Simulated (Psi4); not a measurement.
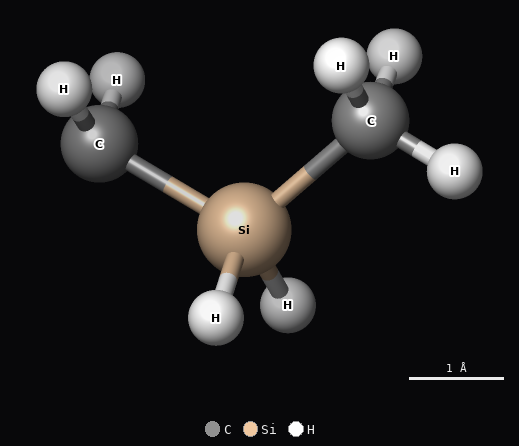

**Figure 1.** The input geometry (ball-and-stick view, seen at a tilt). Bond lengths as drawn: C–H 1.09 Å, C–Si 1.87 Å and H–Si 1.49 Å.

# Single-point calculation of C$_{2}$H$_{7}$Si

- system: C$_{2}$H$_{7}$Si, multiplicity 2
- method: PBE/def2-SVP, UKS, dispersion D3(BJ) (Psi4 1.11)

Input (c2h7si.in):
```
memory 1.6 GB

molecule mol {
  0 2
  C     -1.98459038     1.82774311    -1.24948691
  Si    -0.58430332    -1.23436910    -0.16554001
  C      2.54470520    -0.74133956     1.40916877
  H     -3.80930992     1.52482001    -2.16581511
  H     -0.74020572     2.76769288    -2.60366465
  H     -2.27693101     3.10841050     0.34411913
  H     -0.26437268    -2.95590960    -2.37368499
  H     -2.35289800    -2.49311568     1.63140056
  H      3.88943431     0.14210740     0.11413946
  H      2.35233108     0.48225811     3.06192324
  units au
  symmetry c1
}

set {
  basis def2-SVP
  reference uks
}

energy_value, wavefunction = energy("pbe-d3(bj)", return_wfn=True)
print_variables()
```

Machine: 1 thread of AMD EPYC (Zen 3), 176 GiB of memory available, shared host.

Command:
```bash
psi4 c2h7si.in c2h7si.out -n 1
```

The program's output:
```
Psi4 1.11 release

   => Loading Basis Set <=

    Name: DEF2-SVP
    Role: ORBITAL
    Keyword: BASIS

   => PBE-D3(BJ): Empirical Dispersion <=

        s6 =       1.000000
        s8 =       0.787500
        a1 =       0.428900
        a2 =       4.440700

         ---------------------------------------------------------
                                   SCF
                              UKS Reference
                        1 Threads,   1525 MiB Core
         ---------------------------------------------------------

  ==> Geometry <==

    Molecular point group: c1
    Full point group: C1

    Geometry (in Bohr), charge = 0, multiplicity = 2:

       Center              X                  Y                   Z               Mass
    ------------   -----------------  -----------------  -----------------  -----------------
         C           -1.766866002226     2.147920023385    -1.169491165448    12.000000000000
         SI          -0.366578942226    -0.914192186615    -0.085544265448    27.976926534650
         C            2.762429577774    -0.421162646615     1.489164514552    12.000000000000
         H           -3.591585542226     1.844996923385    -2.085819365448     1.007825032230
         H           -0.522481342226     3.087869793385    -2.523668905448     1.007825032230
         H           -2.059206632226     3.428587413385     0.424114874552     1.007825032230
         H           -0.046648302226    -2.635732686615    -2.293689245448     1.007825032230
         H           -2.135173622226    -2.172938766615     1.711396304552     1.007825032230
         H            4.107158687774     0.462284313385     0.194135204552     1.007825032230
         H            2.570055457774     0.802435023385     3.141918984552     1.007825032230

  Running in c1 symmetry.

  Rotational constants: A =      0.56160  B =      0.21205  C =      0.17309 [cm^-1]
  Rotational constants: A =  16836.46711  B =   6357.24368  C =   5189.13979 [MHz]
  Nuclear repulsion =  106.180357704210437

  Charge       = 0
  Multiplicity = 2
  Electrons    = 33
  Nalpha       = 17
  Nbeta        = 16

  ==> Algorithm <==

  SCF Algorithm Type is DF.
  DIIS enabled.
  MOM disabled.
  Fractional occupation disabled.
  Guess Type is SAD.
  Energy threshold   = 1.00e-06
  Density threshold  = 1.00e-06
  Integral threshold = 1.00e-12

  ==> Primary Basis <==

  Basis Set: DEF2-SVP
    Blend: DEF2-SVP
    Number of shells: 41
    Number of basis functions: 81
    Number of Cartesian functions: 84
    Spherical Harmonics?: true
    Max angular momentum: 2

  ==> DFT Potential <==

   => LibXC <=

    Version 7.1.2

   => Composite Functional: PBE-D3BJ2B <=

    PBE GGA Exchange-Correlation Functional

    Deriv               =              1
    GGA                 =           TRUE
    Meta                =          FALSE

    Exchange Hybrid     =          FALSE
    MP2 Hybrid          =          FALSE

   => Exchange Functionals <=

    1.0000     XC_GGA_X_PBE

   => Correlation Functionals <=

    1.0000     XC_GGA_C_PBE

   => LibXC Density Thresholds  <==

    XC_GGA_C_PBE:  1.00E-12
    XC_GGA_X_PBE:  1.00E-15

   => Molecular Quadrature <=

    Radial Scheme          =       TREUTLER
    Pruning Scheme         =           NONE
    Nuclear Scheme         =       TREUTLER

    Blocking Scheme        =         OCTREE
    BS radius alpha        =              1
    Pruning alpha          =              1
    Radial Points          =             75
    Spherical Points       =            302
    Total Points           =         215875
    Total Blocks           =           1670
    Max Points             =            256
    Max Functions          =             81
    Weights Tolerance      =       1.00E-15

   => Loading Basis Set <=

    Name: (DEF2-SVP AUX)
    Role: JKFIT
    Keyword: DF_BASIS_SCF

  ==> Integral Setup <==

  DFHelper Memory: AOs need 0.022 GiB; user supplied 0.694 GiB.
  SCF_SUBTYPE=INCORE selected. In-core MEM_DF algorithm will be used.
  Using in-core AOs.

  ==> MemDFJK: Density-Fitted J/K Matrices <==

    J tasked:                   Yes
    K tasked:                    No
    wK tasked:                   No
    Memory [MiB]:               710
    Algorithm:                 Core
    Schwarz Cutoff:           1E-12
    Mask sparsity (%):       0.1829
    Fitting Condition:        1E-10

   => Auxiliary Basis Set <=

  Basis Set: (DEF2-SVP AUX)
    Blend: DEF2-UNIVERSAL-JKFIT
    Number of shells: 130
    Number of basis functions: 404
    Number of Cartesian functions: 473
    Spherical Harmonics?: true
    Max angular momentum: 4

  Cached 100.0% of DFT collocation blocks in 0.423 [GiB].

  Minimum eigenvalue in the overlap matrix is 5.8899912218E-03.
  Reciprocal condition number of the overlap matrix is 1.0757036167E-03.
    Using symmetric orthogonalization.

  ==> Pre-Iterations <==

  SCF Guess: Superposition of Atomic Densities via on-the-fly atomic UHF (no occupation information).

   -------------------------
    Irrep   Nso     Nmo
   -------------------------
     A         81      81
   -------------------------
    Total      81      81
   -------------------------

  ==> Iterations <==

                           Total Energy        Delta E     RMS |[F,P]|

   @DF-UKS iter SAD:  -368.86186343143731   -3.68862e+02   0.00000e+00
   @DF-UKS iter   1:  -369.00365322341588   -1.41790e-01   1.06717e-02 DIIS/ADIIS
   @DF-UKS iter   2:  -368.56184498059594    4.41808e-01   1.40804e-02 DIIS/ADIIS
   @DF-UKS iter   3:  -369.42147245026325   -8.59627e-01   1.01697e-03 DIIS/ADIIS
   @DF-UKS iter   4:  -369.42443369334001   -2.96124e-03   7.36456e-04 DIIS/ADIIS
   @DF-UKS iter   5:  -369.42650614791165   -2.07245e-03   2.10299e-04 DIIS/ADIIS
   @DF-UKS iter   6:  -369.42669361064861   -1.87463e-04   3.10268e-05 DIIS
   @DF-UKS iter   7:  -369.42669821455644   -4.60391e-06   7.06634e-06 DIIS
   @DF-UKS iter   8:  -369.42669846721509   -2.52659e-07   1.30040e-06 DIIS
   @DF-UKS iter   9:  -369.42669847884116   -1.16261e-08   6.29843e-07 DIIS
  Energy and wave function converged.

  ==> Post-Iterations <==

   Electrons on quadrature grid:
      Nalpha   =   17.0000296638 ; deviation = 2.966e-05
      Nbeta    =   16.0000243638 ; deviation = 2.436e-05
      Ntotal   =   33.0000540276 ; deviation = 5.403e-05

   @Spin Contamination Metric:   2.895270383E-03
   @S^2 Expected:                7.500000000E-01
   @S^2 Observed:                7.528952704E-01
   @S   Expected:                5.000000000E-01
   @S   Observed:                5.000000000E-01

    Orbital Energies [Eh]
    ---------------------

    Alpha Occupied:

       1A    -65.387852     2A     -9.911285     3A     -9.890376
       4A     -5.043165     5A     -3.457454     6A     -3.457440
       7A     -3.457015     8A     -0.640008     9A     -0.606583
      10A     -0.444816    11A     -0.379150    12A     -0.367546
      13A     -0.358728    14A     -0.302745    15A     -0.284415
      16A     -0.279877    17A     -0.216667

    Alpha Virtual:

      18A      0.029298    19A      0.037819    20A      0.058646
      21A      0.076987    22A      0.094881    23A      0.095145
      24A      0.114786    25A      0.115141    26A      0.119290
      27A      0.258261    28A      0.296799    29A      0.312062
      30A      0.329855    31A      0.345001    32A      0.381450
      33A      0.435873    34A      0.512288    35A      0.516931
      36A      0.520219    37A      0.529354    38A      0.560881
      39A      0.566560    40A      0.591916    41A      0.595076
      42A      0.611217    43A      0.629948    44A      0.639269
      45A      0.644737    46A      0.733564    47A      0.813440
      48A      0.835548    49A      0.862955    50A      0.871179
      51A      1.146461    52A      1.160719    53A      1.206124
      54A      1.303717    55A      1.462038    56A      1.466995
      57A      1.505653    58A      1.536359    59A      1.567377
      60A      1.613653    61A      1.647299    62A      1.691075
      63A      1.717142    64A      1.775341    65A      1.840331
      66A      1.846970    67A      1.901604    68A      1.905417
      69A      1.984937    70A      2.104525    71A      2.115462
      72A      2.150190    73A      2.182965    74A      2.312006
      75A      2.364541    76A      2.366523    77A      2.611549
      78A      2.680886    79A      2.829152    80A      2.834463
      81A      2.841560

    Beta Occupied:

       1A    -65.387915     2A     -9.897683     3A     -9.889372
       4A     -5.043248     5A     -3.457522     6A     -3.457499
       7A     -3.457188     8A     -0.634530     9A     -0.583343
      10A     -0.441557    11A     -0.374713    12A     -0.365387
      13A     -0.352500    14A     -0.292634    15A     -0.279200
      16A     -0.276105

    Beta Virtual:

      17A     -0.129610    18A      0.034346    19A      0.042239
      20A      0.059597    21A      0.081846    22A      0.096730
      23A      0.098800    24A      0.120273    25A      0.122063
      26A      0.123727    27A      0.261936    28A      0.297339
      29A      0.320067    30A      0.331181    31A      0.352044
      32A      0.390420    33A      0.463266    34A      0.518382
      35A      0.521033    36A      0.533906    37A      0.539945
      38A      0.565655    39A      0.581723    40A      0.602414
      41A      0.604864    42A      0.616348    43A      0.633550
      44A      0.649779    45A      0.652036    46A      0.747045
      47A      0.823256    48A      0.843038    49A      0.864601
      50A      0.872415    51A      1.151212    52A      1.164729
      53A      1.216877    54A      1.322225    55A      1.462624
      56A      1.467863    57A      1.505766    58A      1.558691
      59A      1.570015    60A      1.626390    61A      1.649565
      62A      1.691707    63A      1.720337    64A      1.787729
      65A      1.852498    66A      1.870357    67A      1.909666
      68A      1.919428    69A      1.993798    70A      2.115273
      71A      2.163053    72A      2.182788    73A      2.187575
      74A      2.332978    75A      2.367566    76A      2.369038
      77A      2.613244    78A      2.699601    79A      2.834541
      80A      2.843656    81A      2.848985

    Final Occupation by Irrep:
              A
    DOCC [    16 ]
    SOCC [     1 ]
    NA   [    17 ]
    NB   [    16 ]

  @DF-UKS Final Energy:  -369.42669847884116

   => Energetics <=

    Nuclear Repulsion Energy =            106.1803577042104365
    One-Electron Energy =                -718.3182447395599866
    Two-Electron Energy =                 276.7546047406166281
    DFT Exchange-Correlation Energy =     -34.0369421363502553
    Empirical Dispersion Energy =          -0.0064740477579802
    VV10 Nonlocal Energy =                  0.0000000000000000
    Total Energy =                       -369.4266984788411605

  UHF NO Occupations:
  HONO-2 :   15  A 1.9996419
  HONO-1 :   16  A 1.9993112
  HONO-0 :   17  A 1.0000000
  LUNO+0 :   18  A 0.0006888
  LUNO+1 :   19  A 0.0003581
  LUNO+2 :   20  A 0.0002995
  LUNO+3 :   21  A 0.0000941

Computation Completed

Properties will be evaluated at   0.000000,   0.000000,   0.000000 [a0]

Properties computed using the SCF density matrix

 Multipole Moments:

 ------------------------------------------------------------------------------------
     Multipole            Electronic (a.u.)      Nuclear  (a.u.)        Total (a.u.)
 ------------------------------------------------------------------------------------

 L = 1.  Multiply by 2.5417464519 to convert [e a0] to [Debye]
 Dipole X            :          0.7806843           -0.8366050           -0.0559207
 Dipole Y            :         -1.8114628            2.3793557            0.5678929
 Dipole Z            :          0.6164737           -0.7111918           -0.0947181
 Magnitude           :                                                    0.5784470

 ------------------------------------------------------------------------------------

	total time  =         18 seconds =       0.30 minutes

  Variable Map:
  ----------------------------------------------------------------------------
  "CURRENT ENERGY"                          =>    -369.426698478841
  "CURRENT REFERENCE ENERGY"                =>    -369.426698478841
  "DD SOLVATION ENERGY"                     =>       0.000000000000
  "DFT FUNCTIONAL TOTAL ENERGY"             =>    -369.420224431083
  "DFT TOTAL ENERGY"                        =>    -369.426698478841
  "DFT VV10 ENERGY"                         =>       0.000000000000
  "DFT XC ENERGY"                           =>     -34.036942136350
  "DISPERSION CORRECTION ENERGY"            =>      -0.006474047758
  "GRID ELECTRONS ALPHA"                    =>      17.000029663765
  "GRID ELECTRONS BETA"                     =>      16.000024363829
  "GRID ELECTRONS TOTAL"                    =>      33.000054027594
  "NUCLEAR REPULSION ENERGY"                =>     106.180357704210
  "ONE-ELECTRON ENERGY"                     =>    -718.318244739560
  "PBE-D3(BJ) DISPERSION CORRECTION ENERGY" =>      -0.006474047758
  "PCM POLARIZATION ENERGY"                 =>       0.000000000000
  "PE ENERGY"                               =>       0.000000000000
  "SCF ITERATION ENERGY"                    =>    -369.426698478841
  "SCF ITERATIONS"                          =>       9.000000000000
  "SCF TOTAL ENERGY"                        =>    -369.426698478841
  "TWO-ELECTRON ENERGY"                     =>     276.754604740617
  "XC GRID RADIAL POINTS"                   =>      75.000000000000
  "XC GRID SPHERICAL POINTS"                =>     302.000000000000
  "XC GRID TOTAL POINTS"                    =>  215875.000000000000

  Array Variable Map:
  ----------------------------------------------------------------------------
  "CURRENT DIPOLE"                          =>      -0.055920700745 ... -0.094718111334 1 by 3
  "SCF DIPOLE"                              =>      -0.055920700745 ... -0.094718111334 1 by 3
  "SCF TOTAL ENERGIES"                      =>    -368.861863431437 ... -369.426698478841 1 by 10

    Psi4 run time: 0:00:18.56
```

Results in brief:

```csv
quantity,value
outcome,converged
total energy,−369.426698 hartree
dispersion energy,−0.006474 hartree
basis functions,81
⟨S²⟩,0.753
dipole moment,1.47 D
wall time,21 s
peak memory,0.67 GiB
```
